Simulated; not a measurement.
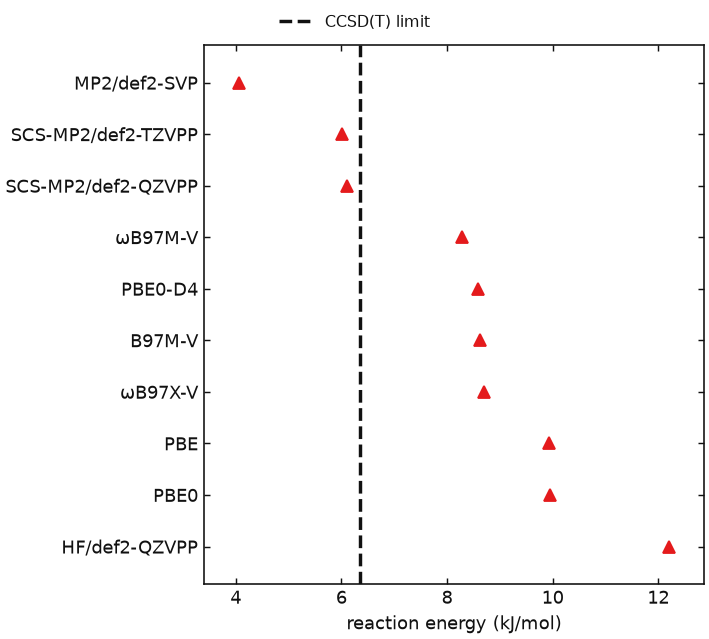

Electronic reaction energy of C₂H₅BBrF (CCB(F)Br) + BHOBrF (OB(F)Br) → BBrF₂ (FB(F)Br) + C₂H₆BBrO (CCB(O)Br) (SMILES in brackets) at several levels (functionals in def2-TZVPP unless a basis is named), isolated molecules at PBE0-D4 triple-zeta geometries, minima by their frequencies, no zero-point or thermal terms. The line is frozen-core CCSD(T) at the basis limit (MP2 extrapolated from triple and quadruple zeta, plus CCSD(T) less MP2 in a smaller set). No dispersion term is added to PBE and PBE0. The distance of MP2/def2-SVP, SCS-MP2/def2-TZVPP and SCS-MP2/def2-QZVPP to the limit includes basis error.

**Which level comes closest to the line (CCSD(T) limit), and which misses most?**

Closest SCS-MP2/def2-QZVPP (6.1 kJ/mol), against 6.4 kJ/mol; farthest HF/def2-QZVPP (12.2 kJ/mol).

**Give the values.**

```tsv
level	kJ/mol	less CCSD(T) limit
MP2/def2-SVP	4.1	−2.3
SCS-MP2/def2-TZVPP	6.0	−0.3
SCS-MP2/def2-QZVPP	6.1	−0.2
ωB97M-V	8.3	1.9
PBE0-D4	8.6	2.2
B97M-V	8.6	2.3
ωB97X-V	8.7	2.3
PBE	9.9	3.6
PBE0	9.9	3.6
HF/def2-QZVPP	12.2	5.9
CCSD(T) limit	6.4	0.0
```

Note: no scalar relativity up to krypton; outer-core shells are correlated without core-valence functions, which makes the correlated values less sure; one conformer of each flexible molecule.
